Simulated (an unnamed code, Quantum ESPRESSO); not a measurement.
# Quantum ESPRESSO and the unnamed code on the carriers of Cu3TeF (invented, antiperovskite type)

Aim: do two plane-wave programs agree on the gap, masses and deformation potentials of Cu3TeF (invented, antiperovskite type)?

Method: DFT PBEsol, scalar-relativistic, plane waves, GBRV ultrasoft pseudopotentials, in the first sound run; inputs show where later runs differ, in Quantum ESPRESSO 7.5 and the unnamed code.

## 1. Set-up

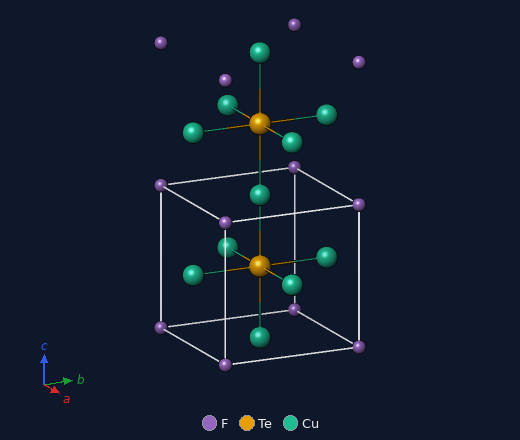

Start, viewed from a free direction; fluorine purple, tellurium orange, copper teal. 1×1×2 cells are drawn. Some periodic images of atoms are drawn too.

## 2. Ground state, Quantum ESPRESSO

The self-consistent density of the unstrained cell, on which its band runs build.

The input, scf.in:

```
 &control
    calculation='scf',
    prefix='x',
    outdir='./tmp',
    pseudo_dir='./pseudo',
    tprnfor=.true.,
    tstress=.true.,
 /
 &system
    ibrav=0,
    nat=5,
    ntyp=3,
    ecutwfc=45.0,
    ecutrho=270.0,
    occupations='smearing',
    smearing='mv',
    degauss=0.02,
 /
 &electrons
    conv_thr=1.0d-12,
    mixing_beta=0.7,
    electron_maxstep=100,
 /
ATOMIC_SPECIES
 F      18.9984  F.upf
 Te    127.6000  Te.upf
 Cu     63.5460  Cu.upf
CELL_PARAMETERS angstrom
     4.801431268    0.000000000    0.000000000
     0.000000000    4.801431268    0.000000000
     0.000000000    0.000000000    4.801431268
ATOMIC_POSITIONS crystal
 F      0.000000000   0.000000000   0.000000000
 Te     0.500000000   0.500000000   0.500000000
 Cu     0.500000000   0.500000000   0.000000000
 Cu     0.500000000   0.000000000   0.500000000
 Cu     0.000000000   0.500000000   0.500000000
K_POINTS automatic
 6 6 6 0 0 0
```

Launch:

```
OMP_NUM_THREADS=1 mpirun -n 4 pw.x -nk 4 -in scf.in > scf.out
```

Log:

```text
Program PWSCF v.7.5

     This program is part of the open-source Quantum ESPRESSO suite
     for quantum simulation of materials; please cite
         "P. Giannozzi et al., J. Phys.:Condens. Matter 21 395502 (2009);
         "P. Giannozzi et al., J. Phys.:Condens. Matter 29 465901 (2017);
         "P. Giannozzi et al., J. Chem. Phys. 152 154105 (2020);
     in publications or presentations arising from this work. More details at

     Message from routine setup:
     using ibrav=0 with symmetry is DISCOURAGED, use correct ibrav instead

     G-vector sticks info
     --------------------
     sticks:   dense  smooth     PW     G-vecs:    dense   smooth      PW
     Sum        1765    1185    349                56019    30551    4945

     Using Slab Decomposition

     bravais-lattice index     =            0
     lattice parameter (alat)  =       9.0734  a.u.
     unit-cell volume          =     746.9796 (a.u.)^3
     number of atoms/cell      =            5
     number of atomic types    =            3
     number of electrons       =        70.00
     number of Kohn-Sham states=           42
     kinetic-energy cutoff     =      45.0000  Ry
     charge density cutoff     =     270.0000  Ry
     scf convergence threshold =      1.0E-12
     mixing beta               =       0.7000
     number of iterations used =            8  plain     mixing
     Exchange-correlation= SLA  PW   PSX  PSC
                           (   1   4  10   8   0   0   0)

     celldm(1)=   9.073390  celldm(2)=   0.000000  celldm(3)=   0.000000
     celldm(4)=   0.000000  celldm(5)=   0.000000  celldm(6)=   0.000000

     crystal axes: (cart. coord. in units of alat)
               a(1) = (   1.000000   0.000000   0.000000 )
               a(2) = (   0.000000   1.000000   0.000000 )
               a(3) = (   0.000000   0.000000   1.000000 )

     reciprocal axes: (cart. coord. in units 2 pi/alat)
               b(1) = (  1.000000  0.000000  0.000000 )
               b(2) = (  0.000000  1.000000  0.000000 )
               b(3) = (  0.000000  0.000000  1.000000 )

     PseudoPot. # 1 for F  read from file:
     ./pseudo/F.upf
     Pseudo is Ultrasoft, Zval =  7.0
     Using radial grid of  799 points,  4 beta functions with:
                l(1) =   0
                l(2) =   0
                l(3) =   1
                l(4) =   1
     Q(r) pseudized with  8 coefficients,  rinner =    0.950   0.950   0.950

     PseudoPot. # 2 for Te read from file:
     ./pseudo/Te.upf
     Pseudo is Ultrasoft + core correction, Zval =  6.0
     Using radial grid of  891 points,  5 beta functions with:
                l(1) =   0
                l(2) =   0
                l(3) =   1
                l(4) =   1
                l(5) =   2
     Q(r) pseudized with  6 coefficients,  rinner =    1.800   1.800   1.800
                                                       1.800   1.800

     PseudoPot. # 3 for Cu read from file:
     ./pseudo/Cu.upf
     Pseudo is Ultrasoft + core correction, Zval = 19.0
     Using radial grid of  867 points,  6 beta functions with:
                l(1) =   0
                l(2) =   0
                l(3) =   1
                l(4) =   1
                l(5) =   2
                l(6) =   2
     Q(r) pseudized with  8 coefficients,  rinner =    1.150   1.150   1.150
                                                       1.150   1.150

     atomic species   valence    mass     pseudopotential
     F                 7.00    18.99840     F ( 1.00)
     Te                6.00   127.60000     Te( 1.00)
     Cu               19.00    63.54600     Cu( 1.00)

     48 Sym. Ops., with inversion, found

   Cartesian axes

     site n.     atom                  positions (alat units)
         1        F      tau(   1) = (   0.0000000   0.0000000   0.0000000  )
         2        Te     tau(   2) = (   0.5000000   0.5000000   0.5000000  )
         3        Cu     tau(   3) = (   0.5000000   0.5000000   0.0000000  )
         4        Cu     tau(   4) = (   0.5000000   0.0000000   0.5000000  )
         5        Cu     tau(   5) = (   0.0000000   0.5000000   0.5000000  )

     number of k points=    20  Marzari-Vanderbilt smearing, width (Ry)=  0.0200
                       cart. coord. in units 2pi/alat
        k(    1) = (   0.0000000   0.0000000   0.0000000), wk =   0.0092593
        k(    2) = (   0.0000000   0.0000000   0.1666667), wk =   0.0555556
        k(    3) = (   0.0000000   0.0000000   0.3333333), wk =   0.0555556
        k(    4) = (   0.0000000   0.0000000  -0.5000000), wk =   0.0277778
        k(    5) = (   0.0000000   0.1666667   0.1666667), wk =   0.1111111
        k(    6) = (   0.0000000   0.1666667   0.3333333), wk =   0.2222222
        k(    7) = (   0.0000000   0.1666667  -0.5000000), wk =   0.1111111
        k(    8) = (   0.0000000   0.3333333   0.3333333), wk =   0.1111111
        k(    9) = (   0.0000000   0.3333333  -0.5000000), wk =   0.1111111
        k(   10) = (   0.0000000  -0.5000000  -0.5000000), wk =   0.0277778
        k(   11) = (   0.1666667   0.1666667   0.1666667), wk =   0.0740741
        k(   12) = (   0.1666667   0.1666667   0.3333333), wk =   0.2222222
        k(   13) = (   0.1666667   0.1666667  -0.5000000), wk =   0.1111111
        k(   14) = (   0.1666667   0.3333333   0.3333333), wk =   0.2222222
        k(   15) = (   0.1666667   0.3333333  -0.5000000), wk =   0.2222222
        k(   16) = (   0.1666667  -0.5000000  -0.5000000), wk =   0.0555556
        k(   17) = (   0.3333333   0.3333333   0.3333333), wk =   0.0740741
        k(   18) = (   0.3333333   0.3333333  -0.5000000), wk =   0.1111111
        k(   19) = (   0.3333333  -0.5000000  -0.5000000), wk =   0.0555556
        k(   20) = (  -0.5000000  -0.5000000  -0.5000000), wk =   0.0092593

     Dense  grid:    56019 G-vectors     FFT dimensions: (  48,  48,  48)

     Smooth grid:    30551 G-vectors     FFT dimensions: (  40,  40,  40)

     Initial potential from superposition of free atoms

     starting charge      66.9998, renormalised to      70.0000
     Starting wfcs are   47 randomized atomic wfcs

     per-process dynamical memory:    54.7 Mb

     Self-consistent Calculation

     iteration #  1     ecut=    45.00 Ry     beta= 0.70
     Davidson diagonalization with overlap
     ethr =  1.00E-02,  avg # of iterations =  3.6

     total energy              =   -1276.72366462 Ry
     estimated scf accuracy    <      11.51563003 Ry

     iteration #  2     ecut=    45.00 Ry     beta= 0.70
     Davidson diagonalization with overlap
     ethr =  1.00E-02,  avg # of iterations =  3.4

[...]
total energy              =   -1285.19631186 Ry
     estimated scf accuracy    <          7.2E-09 Ry

     iteration # 25     ecut=    45.00 Ry     beta= 0.70
     Davidson diagonalization with overlap
     ethr =  1.03E-11,  avg # of iterations =  2.0

     total energy              =   -1285.19631186 Ry
     estimated scf accuracy    <          1.3E-10 Ry

     iteration # 26     ecut=    45.00 Ry     beta= 0.70
     Davidson diagonalization with overlap
     ethr =  1.90E-13,  avg # of iterations =  4.9

     total energy              =   -1285.19631186 Ry
     estimated scf accuracy    <          3.9E-10 Ry

     iteration # 27     ecut=    45.00 Ry     beta= 0.70
     Davidson diagonalization with overlap
     ethr =  1.90E-13,  avg # of iterations =  3.9

     total energy              =   -1285.19631186 Ry
     estimated scf accuracy    <          1.0E-11 Ry

     iteration # 28     ecut=    45.00 Ry     beta= 0.70
     Davidson diagonalization with overlap
     ethr =  1.00E-13,  avg # of iterations =  1.0

     End of self-consistent calculation

          k = 0.0000 0.0000 0.0000 (  3791 PWs)   bands (ev):

  -106.1259-106.1257-106.1257 -63.9124 -63.9124 -63.9124 -63.6165 -63.6165
   -63.6165 -63.6163 -63.6163 -63.6163 -14.0898  -7.8319   1.4886   1.4886
     1.4886   2.5789   2.5789   2.5789   2.7841   2.7841   2.8285   3.2214
     3.2214   3.4429   3.4429   3.4429   3.5513   3.5513   3.5513   3.7335
     4.2103   4.2103   4.2103   6.5698   6.5698   6.8245  12.4965  12.4965
    12.4966  12.8488

          k = 0.0000 0.0000 0.1667 (  3819 PWs)   bands (ev):

  -106.1259-106.1257-106.1257 -63.9125 -63.9125 -63.9123 -63.6165 -63.6165
   -63.6165 -63.6163 -63.6163 -63.6163 -14.0891  -7.7725   0.6932   1.3917
     1.3917   2.5854   2.6841   2.6841   2.7888   2.8361   3.1290   3.2452
     3.2595   3.4428   3.4941   3.4941   3.5449   3.5449   3.5454   3.7118
     4.2204   4.2375   4.2375   6.6167   6.7401   7.5861  11.6382  11.6382
    12.1228  12.1407

          k = 0.0000 0.0000 0.3333 (  3824 PWs)   bands (ev):

  -106.1258-106.1257-106.1257 -63.9125 -63.9125 -63.9121 -63.6165 -63.6165
   -63.6165 -63.6164 -63.6164 -63.6163 -14.0878  -7.6461  -0.2764   1.2410
     1.2410   2.5987   2.7970   2.8204   2.8222   2.8222   3.2275   3.3546
     3.3841   3.4430   3.4743   3.4743   3.5334   3.6516   3.7124   3.7124
     4.2348   4.2744   4.2744   6.7251   6.8889   9.6174  10.5889  10.5889
    11.1890  11.6515

          k = 0.0000 0.0000-0.5000 (  3804 PWs)   bands (ev):

  -106.1258-106.1258-106.1257 -63.9125 -63.9125 -63.9120 -63.6165 -63.6164
   -63.6164 -63.6164 -63.6164 -63.6163 -14.0871  -7.5785  -0.6566   1.1785
     1.1785   2.6056   2.7996   2.8008   2.8664   2.8664   3.3101   3.3668
     3.4258   3.4430   3.4562   3.4562   3.5274   3.5985   3.8379   3.8379
     4.2397   4.2781   4.2781   6.7887   6.9635  10.1940  10.1940  10.6531
    10.8049  12.5812

          k = 0.0000 0.1667 0.1667 (  3820 PWs)   bands (ev):

  -106.1259-106.1257-106.1257 -63.9127 -63.9125 -63.9120 -63.6166 -63.6165
[...]
11.6554  12.0272

          k = 0.0000 0.1667 0.3333 (  3817 PWs)   bands (ev):

  -106.1258-106.1257-106.1257 -63.9128 -63.9125 -63.9117 -63.6167 -63.6164
[...]
11.4821  11.6063

          k = 0.0000 0.1667-0.5000 (  3808 PWs)   bands (ev):

  -106.1258-106.1258-106.1257 -63.9128 -63.9125 -63.9115 -63.6168 -63.6164
[...]
11.5941  12.2626

          k = 0.0000 0.3333 0.3333 (  3790 PWs)   bands (ev):

  -106.1258-106.1257-106.1257 -63.9131 -63.9124 -63.9111 -63.6169 -63.6164
[...]
10.5698  11.5897

          k = 0.0000 0.3333-0.5000 (  3800 PWs)   bands (ev):

  -106.1258-106.1258-106.1257 -63.9132 -63.9124 -63.9109 -63.6170 -63.6164
[...]
11.2137  11.8207

          k = 0.0000-0.5000-0.5000 (  3836 PWs)   bands (ev):

  -106.1258-106.1258-106.1258 -63.9133 -63.9125 -63.9107 -63.6171 -63.6164
[...]
11.4033  12.4064

          k = 0.1667 0.1667 0.1667 (  3809 PWs)   bands (ev):

  -106.1258-106.1257-106.1257 -63.9130 -63.9120 -63.9120 -63.6166 -63.6166
[...]
10.3266  13.1668

          k = 0.1667 0.1667 0.3333 (  3819 PWs)   bands (ev):

  -106.1258-106.1257-106.1257 -63.9132 -63.9120 -63.9115 -63.6168 -63.6167
[...]
10.3710  13.0568

          k = 0.1667 0.1667-0.5000 (  3810 PWs)   bands (ev):

  -106.1258-106.1258-106.1257 -63.9133 -63.9120 -63.9113 -63.6168 -63.6167
[...]
12.0206  12.7847

          k = 0.1667 0.3333 0.3333 (  3796 PWs)   bands (ev):

  -106.1258-106.1257-106.1257 -63.9136 -63.9118 -63.9111 -63.6169 -63.6167
[...]
10.3473  13.1753

          k = 0.1667 0.3333-0.5000 (  3810 PWs)   bands (ev):

  -106.1258-106.1258-106.1257 -63.9137 -63.9118 -63.9109 -63.6170 -63.6167
[...]
12.3227  13.1829

          k = 0.1667-0.5000-0.5000 (  3780 PWs)   bands (ev):

  -106.1258-106.1258-106.1257 -63.9138 -63.9118 -63.9107 -63.6171 -63.6167
[...]
12.4444  12.4444

          k = 0.3333 0.3333 0.3333 (  3782 PWs)   bands (ev):

  -106.1258-106.1257-106.1257 -63.9141 -63.9111 -63.9111 -63.6170 -63.6169
[...]
10.6076  14.9258

          k = 0.3333 0.3333-0.5000 (  3818 PWs)   bands (ev):

  -106.1258-106.1258-106.1258 -63.9142 -63.9111 -63.9109 -63.6170 -63.6170
[...]
12.7949  13.2223

          k = 0.3333-0.5000-0.5000 (  3800 PWs)   bands (ev):

  -106.1258-106.1258-106.1258 -63.9144 -63.9110 -63.9107 -63.6171 -63.6170
   -63.6170 -63.6158 -63.6158 -63.6157 -14.0838  -7.0881  -0.7320  -0.7320
    -0.3817   2.9942   2.9942   3.0375   3.0756   3.0756   3.1211   3.2691
     3.4867   3.4867   3.5471   3.5979   3.6266   3.7556   3.7556   3.9518
     4.3690   4.4996   4.4996   7.3144   7.9189   7.9189  10.0206  12.4573
    12.9364  12.9364

          k =-0.5000-0.5000-0.5000 (  3840 PWs)   bands (ev):

  -106.1258-106.1258-106.1258 -63.9146 -63.9107 -63.9107 -63.6171 -63.6171
   -63.6171 -63.6157 -63.6157 -63.6157 -14.0834  -7.0088  -0.7352  -0.7352
    -0.7352   3.0139   3.0139   3.0139   3.1002   3.1002   3.1002   3.2812
     3.6215   3.6215   3.6215   3.6252   3.6252   3.7758   3.7758   3.7758
     4.3850   4.3850   4.3850   7.5226   7.5226   7.5226  12.4748  12.4748
    13.0726  13.0726

     the Fermi energy is     5.8302 ev

!    total energy              =   -1285.19631186 Ry
     estimated scf accuracy    <          3.3E-13 Ry
     smearing contrib. (-TS)   =       0.00000001 Ry
     internal energy E=F+TS    =   -1285.19631187 Ry

     The total energy is F=E-TS. E is the sum of the following terms:
     one-electron contribution =   -1195.06955579 Ry
     hartree contribution      =     618.82195187 Ry
     xc contribution           =    -138.76076991 Ry
     ewald contribution        =    -570.18793803 Ry

     convergence has been achieved in  28 iterations

     Forces acting on atoms (cartesian axes, Ry/au):

     atom    1 type  1   force =     0.00000000    0.00000000    0.00000000
     atom    2 type  2   force =     0.00000000    0.00000000    0.00000000
     atom    3 type  3   force =     0.00000000    0.00000000    0.00000000
     atom    4 type  3   force =     0.00000000    0.00000000    0.00000000
     atom    5 type  3   force =     0.00000000    0.00000000    0.00000000

     Total force =     0.000000     Total SCF correction =     0.000000

     Computing stress (Cartesian axis) and pressure

          total   stress  (Ry/bohr**3)                   (kbar)     P=       -1.87
  -0.00001270   0.00000000   0.00000000           -1.87        0.00        0.00
   0.00000000  -0.00001270   0.00000000            0.00       -1.87        0.00
   0.00000000   0.00000000  -0.00001270            0.00        0.00       -1.87

     Writing all to output data dir ./tmp/x.save/ :
     XML data file, charge density, pseudopotentials, collected wavefunctions

   JOB DONE.
```

It took 42 s on 4 MPI ranks of Arm Neoverse V1, shared host; peak memory 0.15 GiB.

Numbers from this step:

| Quantity | Value |
| --- | --- |
| free energy | -17485.9866 eV |
| energy per atom | -3497.1973 eV |
| volume per atom | 22.14 Å³ |
| pressure | -0.1870 GPa |
| gap on the ground-state mesh | 1.901 eV |

At this level the gap is 1.90 eV on the k-mesh of the self-consistent run, which can miss the band edges.

(Part 1 of 4 ends here.)

[Launcher and loader lines and one remark on files are left out of these logs.]

[Logs are printed without paths, hosts, clocks, repeated set-up lines and the standing remarks that a program may print on its own settings, such as how far it seeks lower states.]

[Hosts, paths, dates, database ids (printed as entryN), source tags and the programs' standing remarks are cut or masked in the printed files.]
